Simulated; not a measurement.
## Electronic structure of C₂H₅GaSi in real space

Input

```
crystal:
  periodic: [false, false, false]
  atoms:
    - {symbol: C, position_ang: [-0.169278, 1.067536, 0.744084]}
    - {symbol: C, position_ang: [-0.173437, -1.574585, -1.139625]}
    - {symbol: Ga, position_ang: [-0.720877, -2.367469, -2.903458]}
    - {symbol: Si, position_ang: [-0.539384, 0.059836, -0.785148]}
    - {symbol: H, position_ang: [-1.097788, 1.446368, 1.190794]}
    - {symbol: H, position_ang: [0.358057, 0.462688, 1.489657]}
    - {symbol: H, position_ang: [0.452616, 1.936460, 0.492130]}
    - {symbol: H, position_ang: [0.360257, -2.172940, -0.390403]}
    - {symbol: H, position_ang: [-1.264361, 0.861766, -1.813295]}
basis:
  gaussian:
    orbitals: def2-TZVPD
output:
  forces: true
  orbitals: {seedname: orbitals}
hamiltonian:
  xc: pbe0
```

Command:

```sh
dft run input.yaml --threads 2 --pin off --max-ram 4350MiB --events-out events.jsonl --progress --plain --runs-dir runs
```

Geometry: PBE0-D3(BJ)/pcseg-1.

The calculation used isolated molecule in a Gaussian basis; Kohn-Sham density functional theory, functional PBE0.

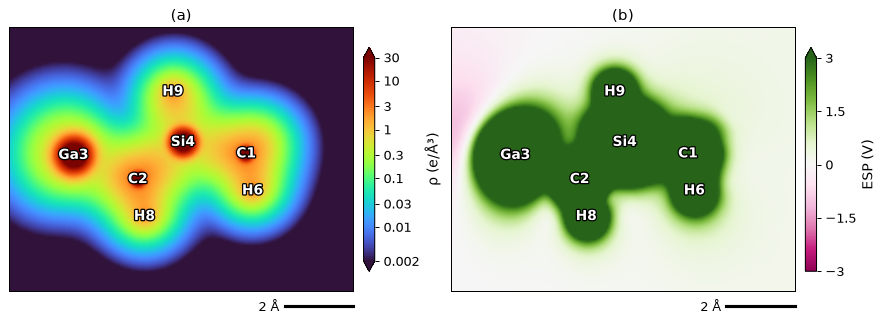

Figure 1. (a) electron density; (b) molecular electrostatic potential on the plane of atoms Ga3, C2 and H8.

Q: Read the bonding off the picture.

A:
- Atoms in the plane: C, Ga, Si and H.
- C–Si (1.71 Å): the density is about 1.2 e/Å³ at the midpoint.
- C–Ga (2.01 Å): ρ is about 0.7 e/Å³ halfway.
- C–H (1.10 Å): ρ is about 1.9 e/Å³ halfway.
- C–Si (1.87 Å): the density is about 0.96 e/Å³ at the midpoint.
- Si–H (1.49 Å): ρ is about 0.8 e/Å³ halfway.
- In this plane, outside the dense part of the molecule, the potential is most negative (−1.1 V) near C2.

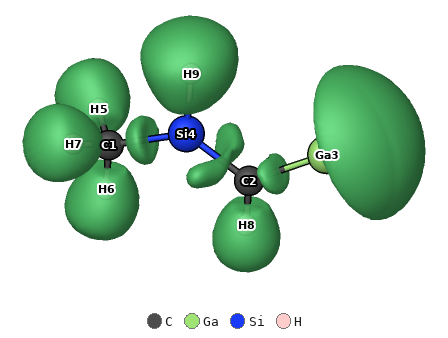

Figure 2. Isosurface of the ELF at 0.85 (green), seen at a tilt. Only the valence region is drawn (cores and ρ < 0.01 e/Å³ removed).

Q: What do the ELF domains correspond to?

A: At this value the surface marks out two regions between bonded C–Si atoms (shared pairs), five regions around hydrogen nuclei, one lobe of the valence shell of C pointing towards Ga (polar bonds) and one lobe on Ga, pointing away from the bonds (lone pairs). Profiles from the grid: C–Si (1.71 Å): the ELF peaks at about 0.90 between the atoms (localised, covalent bonding). C–Ga (2.01 Å): the ELF peaks at about 0.90 in the valence shell of C, 0.7 Å from its nucleus, and is about 0.50 at the midpoint.

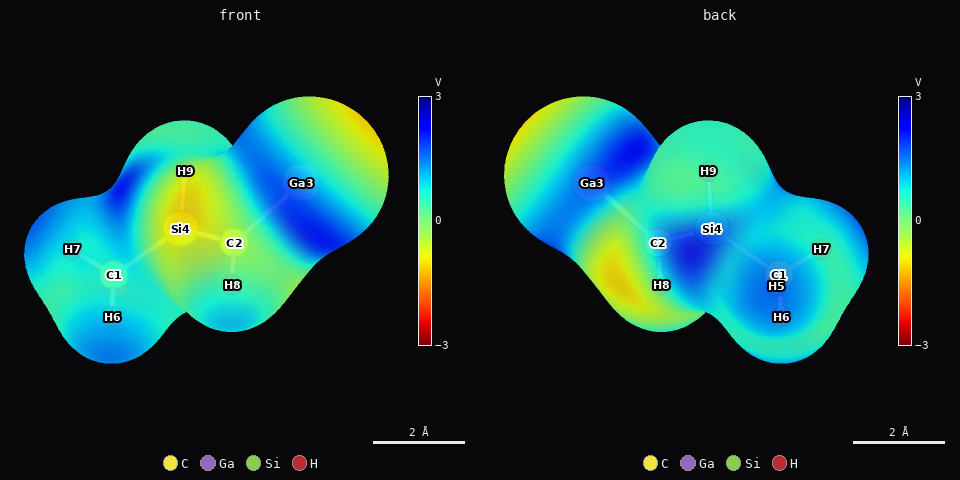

Figure 3. The molecular electrostatic potential painted on the density surface at 0.004 e/bohr³, seen from the front and from behind; red is negative and blue positive.

Q: Where is the surface potential most negative and most positive?

A: The most negative region (about −1.1 V) lies over the π face of C2, the most positive (about +2.2 V) over Ga3 and Si4.

Q: How polar is the molecule by this calculation?

A: Its dipole moment is 2.67 D.

The run behind this (9 atoms in its input) took 7.2 s of wall time on 2 threads of Arm Neoverse V2. The host was shared, and the program was a development build.
